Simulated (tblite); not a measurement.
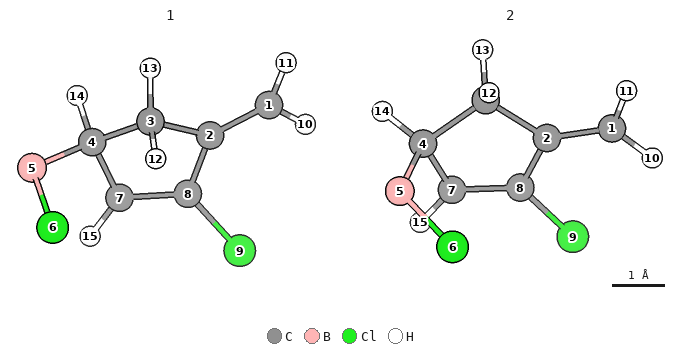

Two geometries of C₆H₆BCl₂ (multiplicity 2), drawn at one scale. One is the start of a relaxation, the other its converged end. A ball-and-stick model, seen from a free direction.

Computed with GFN2-xTB geometry optimisation, gas phase (tblite). 

### Which geometry has the lower energy?

Structure 2 is the relaxed one. After 102 geometry steps the energy has fallen by 15.7 kcal/mol. The largest move after the best rigid fit is that of H12, 1.30 Å. Largest moves by element: H 1.30 Å, Cl 1.26 Å, B 0.81 Å, C 0.64 Å. Some distances before and after: B5–Cl6 1.826 → 1.664 Å, C3–C4 1.499 → 1.553 Å, C4–H14 1.127 → 1.091 Å, C8–Cl9 1.749 → 1.717 Å. Bond angles that change, for instance: C4–C3–H13 116.6° → 109.4°, C2–C3–H12 105.7° → 111.9°, C2–C1–H11 126.9° → 121.6°. The run took 0.89 s on 1 thread of Arm Neoverse V1, on a shared host.
